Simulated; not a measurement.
# Layer-resolved density of states of 1T-MnO₂ bilayer

The density of states of 1T-MnO₂ bilayer, projected onto the atoms of each layer (PBE-D4, 18 × 18 k-points in the plane). Symbols along the top name the layers, the dashed line is the valence edge. The brightest or darkest 1 % of values share one colour.

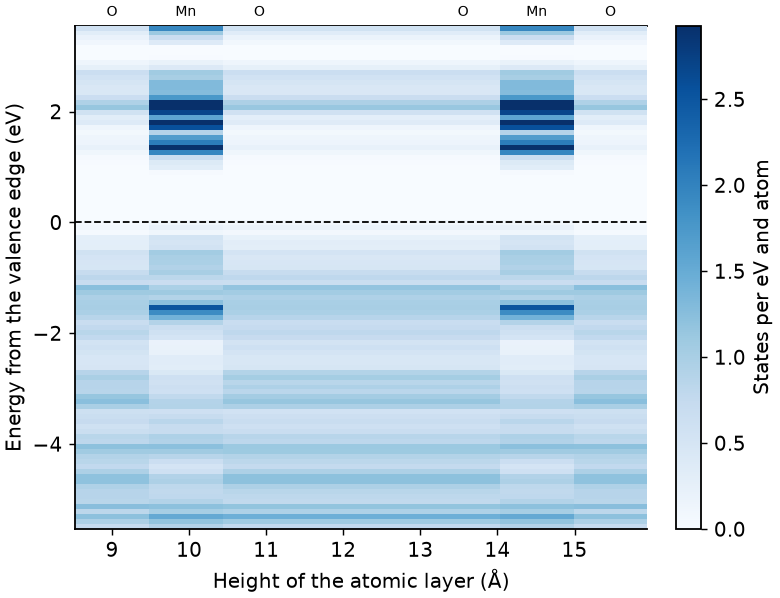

On this mesh of k-points the gap is 0.94 eV, and no layer has states in it. In the top 1 eV of the valence band the Mn layers at 10.0 and 14.5 Å have the most states per atom (0.66 per eV), in the lowest 1 eV of the conduction band the Mn layers at 10.0 and 14.5 Å (1.70). Only some of the empty bands were computed, so the map stops below the last of them and may lack states near its top. The sheet is a model: the run doesn't tell whether it can be made.

Cost of the run (SCF, bands and DOS, PBE-D4, spin-polarised, MnO2, 6 atoms, k-mesh 18×18×1, cutoff 420 eV): 48 s of wall time on 4 threads of Arm Neoverse V2, shared host.
